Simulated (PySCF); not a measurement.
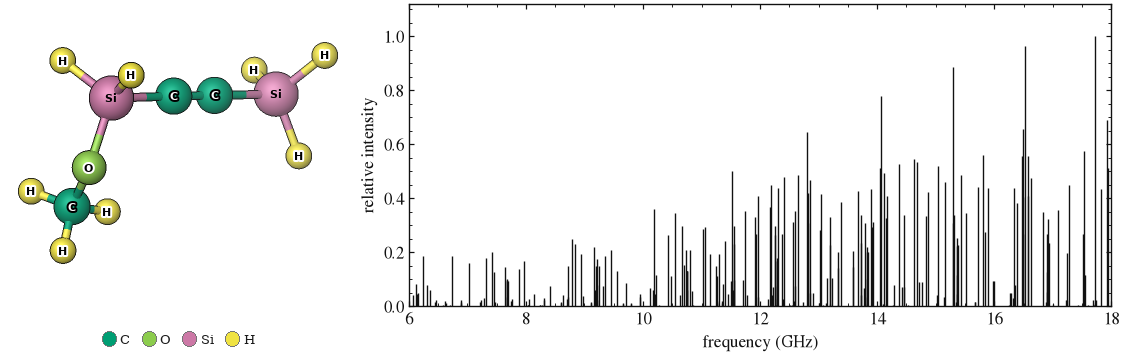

C₃H₈OSi₂, SMILES CO[SiH2]C#C[SiH3]. Simulated rotational absorption lines between 6 and 18 GHz at 3 K: rigid rotor with the equilibrium constants and dipole of one optimised conformer (PBE0-D3(BJ)/def2-SVP, PySCF), commonest isotopes; no centrifugal distortion, hyperfine structure, internal rotation or nuclear-spin weights; lines within 1 MHz of each other are summed.

Q: What are the rotational constants, and what kind of rotor is it?

A: Rotational constants A, B, C = 5.252, 0.8107, 0.7240 GHz; Ray's κ = −0.96, a near-prolate asymmetric top.

Q: Assign the strongest lines, as J(Ka,Kc).

A:
| GHz | upper | lower | type | relative intensity |
| --- | --- | --- | --- | --- |
| 17.72 | 10(1,10) | 9(0,9) | b | 1.00 |
| 16.52 | 9(1,9) | 8(0,8) | b | 0.96 |
| 15.30 | 8(1,8) | 7(0,7) | b | 0.89 |
| 14.07 | 7(1,7) | 6(0,6) | b | 0.78 |

Caveats: coarse grid, loose stop and no frequency check, small forces are noise and the end may be a saddle.

Cost: the PBE0-D3(BJ)/def2-SVP geometry optimisation behind this (14 atoms in its input) took 29 s of wall time on one thread (processor not recorded).
